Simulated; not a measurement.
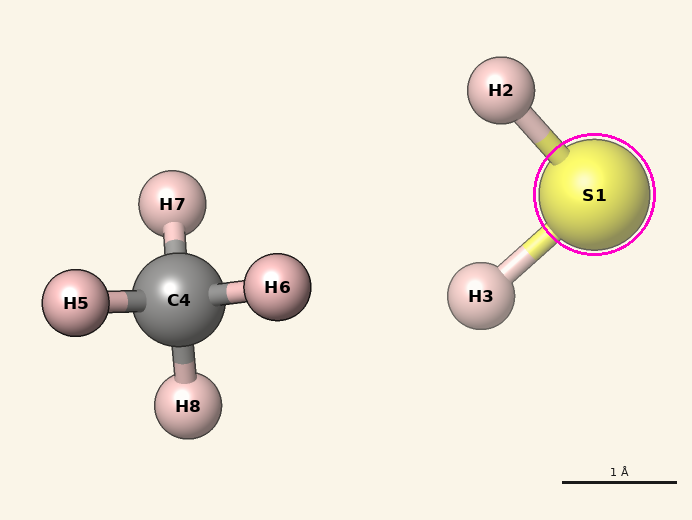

Orthographic view. Depth is shown by fading: the farther an atom, the more it takes the colour of the background. The computed structure is the end point of a PBE0-D4/def2-TZVP optimisation. No frequency run is at hand to confirm it as a minimum.

**Which atoms are bonded to the circled atom?**

The circled atom is S1; it is bonded to H2, H3.

**Of C4 and H7, which is nearer the viewer?**

C4; the bond to H7 points away from the viewer, so it looks shorter than its 1.09 Å.

**Which two atoms are farthest apart in space?**

S1 and H5, 5.06 Å.

Run time: the PBE0-D4/def2-TZVP relaxation behind this (8 atoms in its input) needed 54 s on 2 threads of Arm Neoverse V1. The host was shared with other jobs. The program was a development build.
